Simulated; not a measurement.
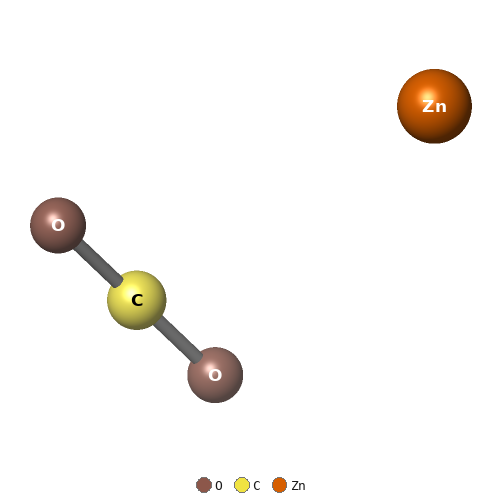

The picture shows the input geometry.

Input file:

```yaml
crystal:
  periodic: [false, false, false]
  atoms:
    - {symbol: O, position_ang: [1.049736, -0.066221, 1.052935]}
    - {symbol: C, position_ang: [0.521330, -0.736863, 0.272252]}
    - {symbol: O, position_ang: [-0.006149, -1.408829, -0.507919]}
    - {symbol: Zn, position_ang: [-1.509318, 2.151614, -0.837568]}
basis:
  gaussian: {orbitals: def2-SVP}
magnetization: {spin_polarized: true, initial_magnetization: 0}
hamiltonian: {xc: {name: revPBE}}
md: {timestep: 0.5 fs, n_steps: 50, ensemble: nve, temperature: 300, initial_velocities: maxwell_boltzmann, seed: 186}
```

It was started with:

```sh
dft run in.yaml --threads 2 --pin off --events-out ev --progress --plain --max-ram 4352MiB
```

Result (its end):

```
mean field -53535.79080526 eV, -1967.4040242309 hartree, gradient 2.4e-5 eV, S^2 0.000000; 0 other end points of the search recorded, 0 dependent functions left out
the calculation of the forces begins
reference -53535.79084927 eV, -1967.4040258483 hartree; 26, 26 occupied and 47, 47 virtual orbitals, 802 factors
md step    49: t =    24.50 fs  T =   178.5 K  F+E_penalty+E_count = -53535.79080526 eV  E_kin = 0.046153 eV  conserved = -53535.74465201 eV  (30 SCF iters)
these checks for a lower state are left out or cut short: starts, cluster_reference, orbital_swaps, neighbouring_geometries, increment
802 factors; their error is unknown
mean field -53535.79115461 eV, -1967.4040370692 hartree, gradient 2.4e-5 eV, S^2 0.000000; 0 other end points of the search recorded, 0 dependent functions left out
the calculation of the forces begins
reference -53535.79119862 eV, -1967.4040386867 hartree; 26, 26 occupied and 47, 47 virtual orbitals, 802 factors
802 factors; their error is unknown
mean field -53535.79115461 eV, -1967.4040370692 hartree, gradient 2.4e-5 eV, S^2 0.000000; 1 other end points of the search recorded, 0 dependent functions left out
the calculation of the forces begins
reference -53535.79119862 eV, -1967.4040386867 hartree; 26, 26 occupied and 47, 47 virtual orbitals, 802 factors
md step    50: t =    25.00 fs  T =   179.8 K  F+E_penalty+E_count = -53535.79115461 eV  E_kin = 0.046478 eV  conserved = -53535.74467704 eV  (29 SCF iters)
Total energy: -53535.79119862 eV, -1967.4040386867 hartree
Atom 0 at     1.131215    -0.153230     1.108471 Å, force     0.261468     0.295622     0.352771 eV/Å
Atom 1 at     0.537827    -0.742934     0.284846 Å, force     1.861970     1.825372     2.596990 eV/Å
Atom 2 at    -0.033774    -1.329010    -0.508144 Å, force    -2.110334    -2.144283    -2.944178 eV/Å
Atom 3 at    -1.525527     2.154489    -0.853417 Å, force    -0.013104     0.023289    -0.005583 eV/Å
Dipole moment:    -0.037798     0.005844    -0.038688 e Å
```

The calculation finished and met its thresholds.

Time and hardware: the calculation behind this (4 atoms in its input) took 3.8 min (wall time) on 2 threads of Intel Xeon at 2.5 GHz. The host was shared with other jobs. The program was a development build.
